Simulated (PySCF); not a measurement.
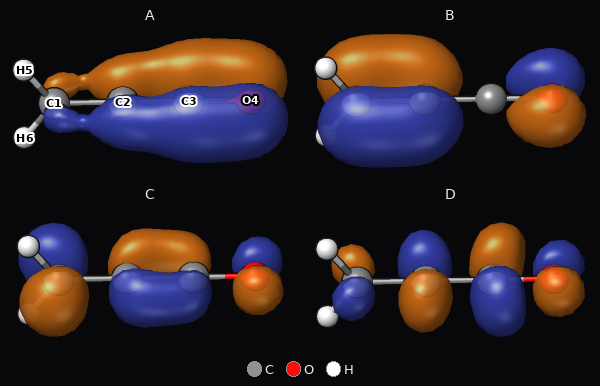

Figure. C3H2O, SMILES `C=C=C=O`. Natural orbitals of the π active space, CASSCF(4,4), singlet state, in order of falling occupation.

Computed with PySCF, def2-SVP basis, geometry: GFN2-xTB. No frequency check shows the geometry to be a minimum.

The calculation's input:

```python
import numpy as np
from pyscf import gto, scf, dft, mcscf, mrpt
from pyscf.mcscf import avas

def solve(mol, dm0=None, hcore=None):
    mf = scf.ROHF(mol) if mol.spin else scf.RHF(mol)
    mf = mf.density_fit(auxbasis='def2-universal-jkfit')
    mf.conv_tol, mf.max_cycle = 1e-8, 80
    if hcore is not None:
        mf.get_hcore = lambda *args: hcore
    mf.kernel(dm0)
    if not mf.converged:
        mf = mf.newton().run(mf.mo_coeff, mf.mo_occ, max_cycle=30)
    assert mf.converged, 'SCF not converged'
    return mf

mol = gto.M(atom='''
C      1.86355     0.00106     0.00000
C      0.55137    -0.00213     0.00000
C     -0.71335     0.00081     0.00000
O     -1.88506     0.00015     0.00000
H      2.43558    -0.91925     0.00000
H      2.43549     0.91965     0.00000
''', basis='def2-svp', charge=0, spin=0, verbose=4)
mf = solve(mol)
ncas, nel, orbs = avas.avas(mf, ['C 2pz', 'O 2pz'], threshold=0.5, openshell_option=3)
print('active space', nel, ncas)
assert 2 <= ncas <= 10, 'active space too large or empty'
mc = mcscf.CASSCF(mf, ncas, nel)
mc.natorb, mc.max_cycle_macro = True, 60
mc.fix_spin_(ss=mol.spin / 2 * (mol.spin / 2 + 1))
mc.kernel(orbs)
occ = mc.mo_occ[mc.ncore:mc.ncore + ncas]
print('natural occupations', occ.round(4))
e2 = mrpt.NEVPT(mc).kernel()
out = dict(c=mc.mo_coeff[:, mc.ncore:mc.ncore + ncas], occ=occ, e=mc.e_tot, e2=e2, ehf=mf.e_tot, ok=mc.converged, nel=nel, w0=abs(mc.ci).max() ** 2, dm=mc.make_rdm1())
# the other spin state at the same geometry
other = mol.copy().set(spin=2).build()
mo = scf.ROHF(other).density_fit(auxbasis='def2-universal-jkfit').run()
na = (nel + other.spin) // 2
m2 = mcscf.CASSCF(mo, ncas, (na, nel - na))
m2.natorb = True
m2.fix_spin_(ss=other.spin / 2 * (other.spin / 2 + 1))
m2.kernel(mc.mo_coeff)
e2o = mrpt.NEVPT(m2).kernel()
print('other state above this one / eV: CASSCF', (m2.e_tot - mc.e_tot) * 27.211386, 'NEVPT2', (m2.e_tot + e2o - mc.e_tot - e2) * 27.211386)
np.savez('result.npz', eo=m2.e_tot, e2o=e2o, oko=m2.converged, occo=m2.mo_occ[mc.ncore:mc.ncore + ncas], co=m2.mo_coeff[:, mc.ncore:mc.ncore + ncas], **out)
```

Run with:

```sh
OMP_NUM_THREADS=1 python input.py
```

The run took 14 s on 1 thread of Intel(R) Xeon(R) Processor @ 2.50GHz (Skylake/Cascade Lake) (shared host), peak memory 0.32 GiB.

What are the natural occupation numbers?

Answer. A 1.95, B 1.89, C 0.12, D 0.04.

How multiconfigurational is the state?

Answer. The leading determinant weighs 0.92; the effective number of unpaired electrons, Σ n²(2−n)², is 0.10; the most occupied of the weakly occupied orbitals holds 0.12 e, as in an ordinary closed-shell π system. The active space lowers the energy by 1.56 eV against Hartree–Fock.

Where does the lowest triplet lie relative to the singlet, at this geometry and within this active space?

Answer. 3.42 eV above it by strongly contracted NEVPT2 (+3.34 eV by CASSCF); a small basis tends to put such gaps a few tenths of an eV too high. This is a vertical energy for π states alone; a state that uses lone pairs or σ orbitals may lie lower.
